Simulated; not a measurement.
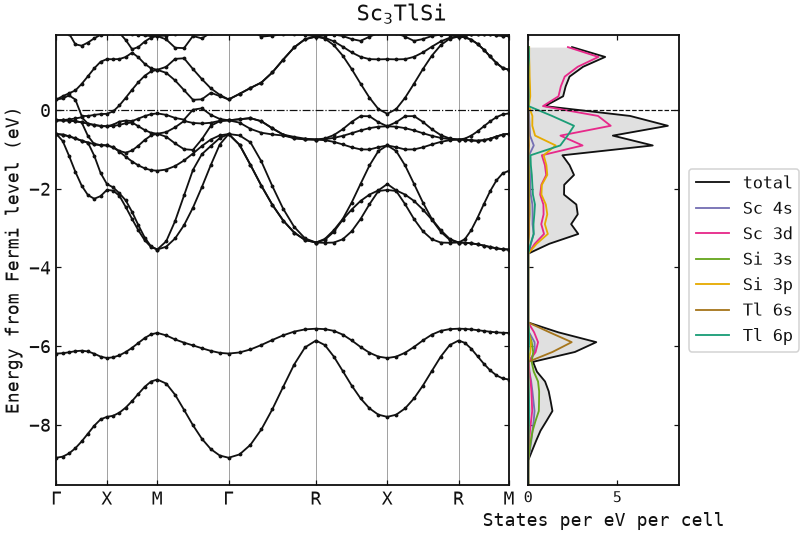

The picture comes from a calculation with the program.

Band structure and density of states. Energies are counted from the Fermi level. The path runs straight from each named point to the next. The partial curves are projected on Löwdin-orthogonalised atomic shells.

### What lattice type does the k path imply?

A simple cubic lattice: the path Γ–X–M–Γ–R–X–R–M runs through the special points of its Brillouin zone.

Input of the run:

```
crystal:
  lattice:
    - [4.664791, 0.0, 0.0]
    - [0.0, 4.664791, 0.0]
    - [0.0, 0.0, 4.664791]
  atoms:
    - { symbol: Tl, position: [0.0, 0.0, 0.0] }
    - { symbol: Sc, position: [0.0, 0.5, 0.5] }
    - { symbol: Sc, position: [0.5, 0.0, 0.5] }
    - { symbol: Sc, position: [0.5, 0.5, 0.0] }
    - { symbol: Si, position: [0.5, 0.5, 0.5] }
  symmetry: { tolerance: 0.0003 }
kpoints:
  mp_grid: { grid: [7, 7, 7], shift: [0, 0, 0] }
  band_path:
    path:
      - [0.0, 0.0, 0.0]
      - [0.0, 0.5, 0.0]
      - [0.5, 0.5, 0.0]
      - [0.0, 0.0, 0.0]
      - [0.5, 0.5, 0.5]
      - [0.0, 0.5, 0.0]
      - [0.5, 0.5, 0.5]
      - [0.5, 0.5, 0.0]
    npoints: 8
magnetization:
  spin_polarized: false
scf:
  occupations: { method: cold, width: 0.2988 }
  lower_state_search: "off"
  max_iter: 200
hamiltonian:
  pseudopotentials: { kind: paw }
  xc: pbe
basis:
  ecutwfc: 420
  fft_grid_basis: typed
output:
  forces: true
  stress: true
  eigenvalues: true
  bader: true
  populations: true
  elf: true
  write_potential: true
  volumetric_format: npy
  dos:
    e_range: [-12, 8]
    de: 0.05
    projected: { site_lists: { Sc: [Sc], Si: [Si], Tl: [Tl] } }
checkpoint:
  read: saved_state
```

### Is there a gap at the Fermi level?

A metal: bands cross the Fermi level along this path.

### What is the density of states at the Fermi level?

The density of states at the Fermi level isn't well fixed here: it changes fast, and within 0.3 eV it runs from 0.93 to 7 per eV and cell.

### By band count a gap could open at this filling. What closes it?

The last band that the electron count would fill rises to 0.04 eV above the Fermi level between M and Γ, leaving holes there, and the next band dips to 0.15 eV below it between Γ and X, holding electrons: an overlap of 0.20 eV, small enough to call it a semimetal.

### Which levels at R lie nearest to the Fermi level?

At R the nearest levels lie 0.75 eV below and 1.87 eV above the Fermi level.

The structure was built from a prototype or by substitution, so it need not be a known phase. The cell is at 19 GPa in this functional. Spin-orbit coupling is left out, which matters for Tl.

Run time: the run behind this (5 atoms in its input) took 63 s (wall time) on one thread (processor not recorded). The program was a development build.
